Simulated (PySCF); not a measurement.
```xyz
19
charge 0, multiplicity 1
C    -2.1389    1.4976   -0.0751
C    -1.1766    0.3480   -0.2099
C    -1.7327   -0.9301   -0.7893
C     0.1364    0.3956    0.0746
C     1.1691   -0.6163    0.1164
C     2.2152   -0.4884    1.1818
C     2.5351   -0.2006   -0.2152
H    -1.8846    2.4262    0.3628
H    -2.4964    1.7646   -1.0512
H    -2.9822    1.1520    0.4683
H    -0.9632   -1.4777   -1.4120
H    -2.0078   -1.6204    0.0298
H    -2.5187   -0.8075   -1.5080
H     0.3641    1.3472    0.6063
H     0.7361   -1.5566   -0.1077
H     2.6320   -1.2770    1.7273
H     2.1080    0.3875    1.8532
H     2.6667    0.8790   -0.4413
H     3.2071   -0.8336   -0.7221
```

Geometry: a frame of a GFN2-xTB molecular-dynamics simulation, not a minimum.

Work out the structure from the coordinates.

The molecule is C₇H₁₂. Its SMILES string is `CC(C)=CC1CC1`. Independent rings (smallest set): 1 of 3 members. Among its groups: alkene. Coordination, clear cases only: 2 C tetrahedral; 2 C trigonal planar.

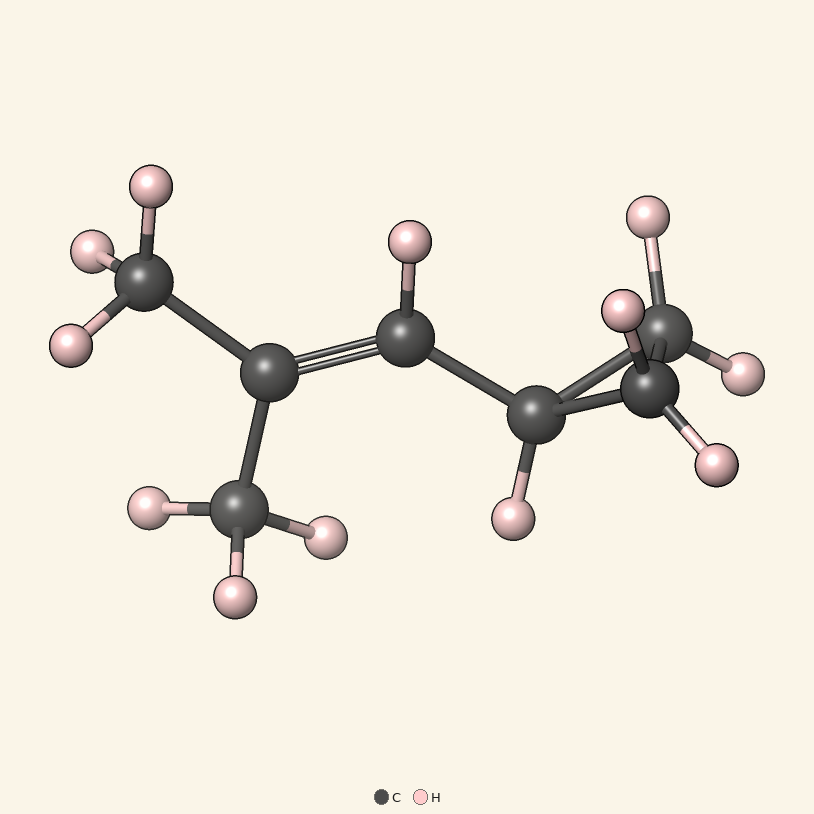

Run time: the PBE0/pcSseg-1 NMR shielding run behind this (19 atoms in its input) took 62 s on one thread (processor not recorded).
